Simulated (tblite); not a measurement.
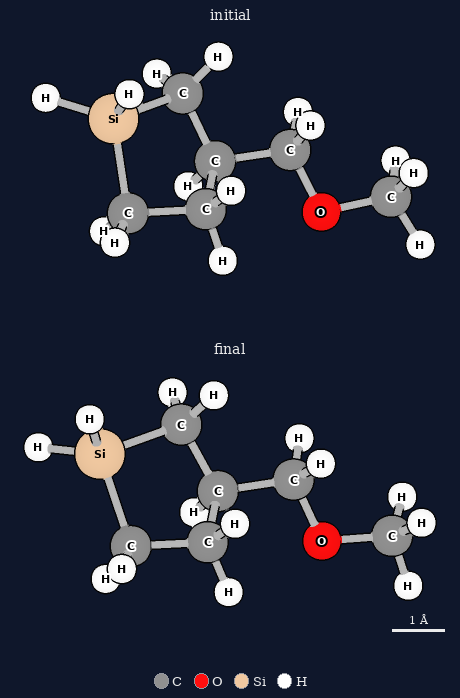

The structure of C$_{6}$H$_{14}$OSi before (top) and after (bottom) a relaxation, at one scale.

The picture is a ball-and-stick view, seen at a tilt.

Theory: GFN2-xTB geometry optimisation, gas phase in tblite. 

Question: Summarise the run.

Answer: Over 115 geometry steps the energy falls by 12.3 kcal/mol. The atom that moves furthest after the best rigid fit is an H atom (0.84 Å). By element the largest moves are H 0.84 Å, Si 0.32 Å, C 0.22 Å, O 0.18 Å. Near-neighbour distances that change, for instance: C–O 1.380 → 1.410 Å, C–Si 1.875 → 1.905 Å, C–H 1.123 → 1.095 Å, C–C 1.506 → 1.526 Å. Bond angles that change, for instance: H–C–H 115.2° → 106.8°, C–C–Si 96.3° → 104.3°, Si–C–H 106.7° → 114.5°. Groups turn about C–Si by about 20°, C–Si by about 20°. The run took 1.6 s on 1 thread of Arm Neoverse N1, on a shared host.
